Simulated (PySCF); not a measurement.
# Run report: C$_{4}$H$_{11}$NSi$_{2}$, spin–spin coupling calculation

C$_{4}$H$_{11}$NSi$_{2}$, computed with PBE0/def2-SVP indirect spin-spin coupling, non-relativistic, gas phase (PySCF 2.14.0).

The run did not end well. The geometry comes from this level: GFN2-xTB.

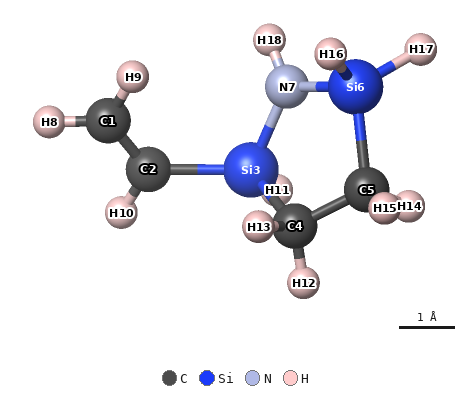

*The input geometry (ball-and-stick view, seen at a tilt; atoms are numbered from 1 in the order of the input).*

## Outcome

| quantity | value |
| --- | --- |
| outcome | not converged |
| total energy | −406.305514 hartree |
| HOMO | −125.98 eV |
| LUMO | −123.18 eV |
| dipole moment | 542.93 D |
| hardware | 1 CPU thread, shared host |
| wall time | 79 s |
| peak memory | 0.67 GiB |

Some settings of this run were drawn to be unusual or wrong. The run did not converge. At least one of its steps failed, so the values that rest on that step are not results.

## The input
```
{"job": {"kind": "j", "xc": "PBE0", "basis": "def2-SVP", "scf": {"diis": false, "max_cycle": 87}}, "charge": 0, "multiplicity": 1}
C      2.850733    -0.389590     0.541795
C      2.311031     0.098469    -0.563400
Si     0.494923    -0.063376    -1.030967
C     -0.602060     1.376169    -0.440301
C     -1.995513     0.820762    -0.129040
Si    -1.817484    -0.913102     0.628136
N     -0.303723    -1.302883    -0.115078
H      3.898220    -0.278642     0.781299
H      2.256554    -0.928038     1.262882
H      2.948250     0.631201    -1.258169
H      0.380957    -0.320513    -2.478375
H     -0.665901     2.191627    -1.161604
H     -0.175435     1.801212     0.470377
H     -2.560463     0.740793    -1.059324
H     -2.549618     1.510038     0.509151
H     -1.702958    -0.902180     2.092878
H     -2.867558    -1.842747     0.200312
H      0.091284    -2.222884    -0.035513
```

The first line tells a small driver script what to run in PySCF; the rest is the geometry in Å.

Command:
```bash
OMP_NUM_THREADS=1 python <driver script> task.json out
```

## Log
```
final grid: 138768 points
cycle   1  E = -791.9014063676  dE =  6.109e-01  |g| = 5.602e-01  |ddm| = 4.223e+00
cycle   2  E = -791.8460435167  dE =  5.536e-02  |g| = 7.344e-01  |ddm| = 1.336e+00
cycle   3  E = -791.7311277752  dE =  1.149e-01  |g| = 1.035e+00  |ddm| = 1.668e+00
cycle   4  E = -791.3730283348  dE =  3.581e-01  |g| = 1.532e+00  |ddm| = 2.897e+00
cycle   5  E = -790.8391456623  dE =  5.339e-01  |g| = 2.221e+00  |ddm| = 3.640e+00
cycle   6  E = -787.0802433877  dE =  3.759e+00  |g| = 3.371e+00  |ddm| = 5.970e+00
cycle   7  E = -750.4509800438  dE =  3.663e+01  |g| = 9.684e+00  |ddm| = 1.331e+01
cycle   8  E = -597.8246260437  dE =  1.526e+02  |g| = 1.547e+01  |ddm| = 1.697e+02
cycle   9  E = -603.9905683626  dE = -6.166e+00  |g| = 1.495e+01  |ddm| = 1.718e+02
cycle  10  E = -306.6275060008  dE =  2.974e+02  |g| = 1.800e+01  |ddm| = 7.642e+01
[... 67 cycles left out ...]
cycle  78  E = -363.9445098835  dE =  4.236e+01  |g| = 1.853e+01  |ddm| = 1.003e+02
cycle  79  E = -406.3055138405  dE = -4.236e+01  |g| = 1.597e+01  |ddm| = 1.003e+02
cycle  80  E = -363.9445098835  dE =  4.236e+01  |g| = 1.853e+01  |ddm| = 1.003e+02
cycle  81  E = -406.3055138405  dE = -4.236e+01  |g| = 1.597e+01  |ddm| = 1.003e+02
cycle  82  E = -363.9445098835  dE =  4.236e+01  |g| = 1.853e+01  |ddm| = 1.003e+02
cycle  83  E = -406.3055138405  dE = -4.236e+01  |g| = 1.597e+01  |ddm| = 1.003e+02
cycle  84  E = -363.9445098835  dE =  4.236e+01  |g| = 1.853e+01  |ddm| = 1.003e+02
cycle  85  E = -406.3055138405  dE = -4.236e+01  |g| = 1.597e+01  |ddm| = 1.003e+02
cycle  86  E = -363.9445098835  dE =  4.236e+01  |g| = 1.853e+01  |ddm| = 1.003e+02
cycle  87  E = -406.3055138405  dE = -4.236e+01  |g| = 1.597e+01  |ddm| = 1.003e+02
SCF not converged, last energy = -406.3055138405
```

Hardware used: one thread of Intel Xeon Platinum 8488C. The machine was shared with other jobs.
